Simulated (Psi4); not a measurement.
# Run report: SiH₂ClO, property calculation

System: SiH₂ClO, multiplicity 2, SMILES O[SiH]Cl.
Method: B3LYP/def2-TZVP, UKS (Psi4 1.11).

The geometry comes from this level: PBE0-D4/def2-TZVP.

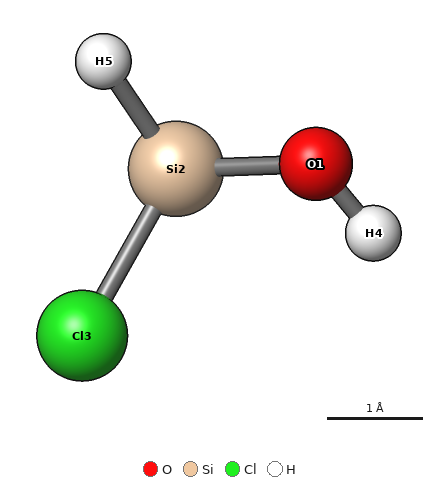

The input geometry (ball-and-stick view, seen at a tilt; atoms are numbered from 1 in the order of the input).

## The input (calc.inp)
```
memory 1600 mb

molecule system {
  0 2
  O     -0.806100    -0.432000    -0.746500
  Si    -0.092300     0.479800     0.414000
  Cl     1.606600    -0.440800     1.143600
  H     -1.024100    -1.343200    -0.540000
  H      0.316000     1.736300    -0.271100
  symmetry c1
}

set basis def2-TZVP
set reference uks
set puream true
set scf_type cd
set dft_radial_points 99
set dft_spherical_points 590
set cholesky_tolerance 1e-05
set maxiter 150

e, wfn = energy('b3lyp', return_wfn=True)
oeprop(wfn, 'DIPOLE', 'QUADRUPOLE', 'MULLIKEN_CHARGES', 'LOWDIN_CHARGES')
```

Hardware: 1 thread of AMD EPYC (Zen 4), 16 GiB of memory available, shared host.

Launched with:
```bash
psi4 calc.inp calc.out -n 1
```

## Output
```
Psi4 1.11 release

   => Loading Basis Set <=

    Name: DEF2-TZVP
    Role: ORBITAL
    Keyword: BASIS

         ---------------------------------------------------------
                                   SCF
                              UKS Reference
                        1 Threads,   1525 MiB Core
         ---------------------------------------------------------

  ==> Geometry <==

    Molecular point group: c1
    Full point group: C1

    Geometry (in Angstrom), charge = 0, multiplicity = 2:

       Center              X                  Y                   Z               Mass
    ------------   -----------------  -----------------  -----------------  -----------------
         O           -1.300089042646    -0.326948714374    -1.225958125146    15.994914619570
         SI          -0.586289042646     0.584851285626    -0.065458125146    27.976926534650
         CL           1.112610957354    -0.335748714374     0.664141874854    34.968852682000
         H           -1.518089042646    -1.238148714374    -1.019458125146     1.007825032230
         H           -0.177989042646     1.841351285626    -0.750558125146     1.007825032230

  Running in c1 symmetry.

  Rotational constants: A =      0.75516  B =      0.13693  C =      0.11878 [cm^-1]
  Rotational constants: A =  22639.08095  B =   4105.17035  C =   3560.94720 [MHz]
  Nuclear repulsion =  141.009384922701543

  Charge       = 0
  Multiplicity = 2
  Electrons    = 41
  Nalpha       = 21
  Nbeta        = 20

  ==> Algorithm <==

  SCF Algorithm Type is CD.
  DIIS enabled.
  MOM disabled.
  Fractional occupation disabled.
  Guess Type is SAD.
  Energy threshold   = 1.00e-06
  Density threshold  = 1.00e-06
  Integral threshold = 1.00e-12

  ==> Primary Basis <==

  Basis Set: DEF2-TZVP
    Blend: DEF2-TZVP
    Number of shells: 45
    Number of basis functions: 117
    Number of Cartesian functions: 132
    Spherical Harmonics?: true
    Max angular momentum: 3

  ==> DFT Potential <==

   => LibXC <=

    Version 7.1.2

   => Composite Functional: B3LYP <=

    B3LYP Hyb-GGA Exchange-Correlation Functional

    Deriv               =              1
    GGA                 =           TRUE
    Meta                =          FALSE

    Exchange Hybrid     =           TRUE
    MP2 Hybrid          =          FALSE

   => Exchange Functionals <=

    0.0800   Slater exchange
    0.7200         Becke 88

   => Exact (HF) Exchange <=

    0.2000               HF

   => Correlation Functionals <=

    0.1900   Vosko, Wilk & Nusair (VWN5_RPA)
    0.8100   Lee, Yang & Parr

   => LibXC Density Thresholds  <==

    XC_HYB_GGA_XC_B3LYP:  1.00E-15

   => Molecular Quadrature <=

    Radial Scheme          =       TREUTLER
    Pruning Scheme         =           NONE
    Nuclear Scheme         =       TREUTLER

    Blocking Scheme        =         OCTREE
    BS radius alpha        =              1
    Pruning alpha          =              1
    Radial Points          =             99
    Spherical Points       =            590
    Total Points           =         278826
    Total Blocks           =           2076
    Max Points             =            256
    Max Functions          =            114
    Weights Tolerance      =       1.00E-15

  ==> Integral Setup <==

RuntimeError:
Fatal Error: Not enough memory for CD.

Printing out the relevant lines from the Psithon --> Python processed input file:
    core.set_global_option("SCF_TYPE", "cd")
    core.set_global_option("DFT_RADIAL_POINTS", 99)
    core.set_global_option("DFT_SPHERICAL_POINTS", 590)
    core.set_global_option("CHOLESKY_TOLERANCE", 1e-05)
    core.set_global_option("MAXITER", 150)
--> e, wfn = energy('b3lyp', return_wfn=True)
    oeprop(wfn, 'DIPOLE', 'QUADRUPOLE', 'MULLIKEN_CHARGES', 'LOWDIN_CHARGES')

!----------------------------------------------------------------------------------!
!                                                                                  !
! Fatal Error: Not enough memory for CD.                                           !
!                                                                                  !
!----------------------------------------------------------------------------------!

    Psi4 run time: 0:00:05.14
```

## What the run reported

```tsv
quantity	value
outcome	refused by the program
```

## What went wrong

The program refused the input: “Fatal Error: Not enough memory for CD.”

Cost: the Psi4 run behind this (5 atoms in its input) lasted 6 s of wall time on one thread of AMD EPYC 9R14 (Zen 4). The machine was shared with other jobs.
